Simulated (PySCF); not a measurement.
```xyz
16

C     2.3179    0.6329    0.0594
C     1.4596   -0.3299    0.3387
C     0.3228   -0.7337   -0.5414
C    -1.0369   -0.5649    0.1632
C    -1.3258    0.9087    0.4430
O    -2.0725   -1.1610   -0.5870
H     2.2532    1.2032   -0.8531
H     3.1248    0.8905    0.7240
H     1.5459   -0.8877    1.2624
H     0.3304   -0.1421   -1.4607
H     0.4291   -1.7887   -0.8104
H    -1.0259   -1.1231    1.1057
H    -0.5535    1.3254    1.0835
H    -1.3457    1.4726   -0.4889
H    -2.2905    1.0132    0.9336
H    -2.1634   -0.6796   -1.4177
```

Geometry: GFN2-xTB.

The calculation used PBE/pcSseg-1, SCF density, in a chloroform solvent model, non-relativistic (PySCF 2.14.0).

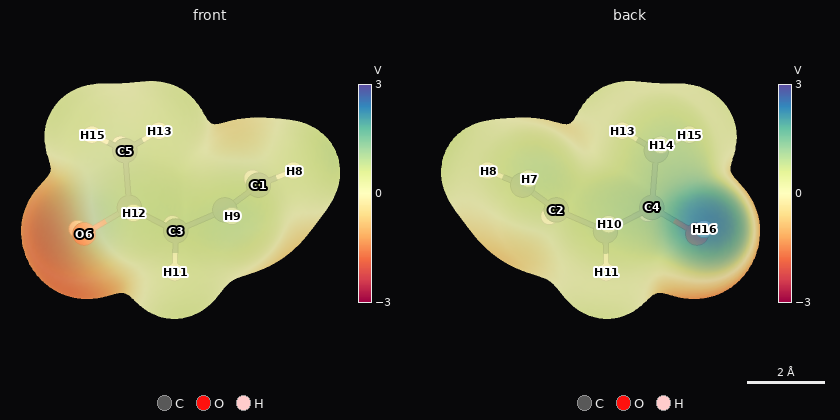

C₅H₁₀O. The molecular electrostatic potential painted on the density surface at 0.002 e/bohr³, seen from the front and from behind; red is negative and blue positive.

Q: Describe the electrostatic potential map.

A: The most negative region (about −1.7 V) lies over O6, the most positive (about +2.2 V) over H16. O6 is a likely acceptor of a hydrogen bond.

Q: What dipole moment does the calculation give?

A: Its dipole moment is 1.45 D.

Run time: the PBE/pcSseg-1 NMR shielding run behind this (16 atoms in its input) needed 19 s of wall time on one thread of Intel Xeon at 2.8 GHz, with a peak memory of 0.68 GiB. The host was shared, so the time is rough.
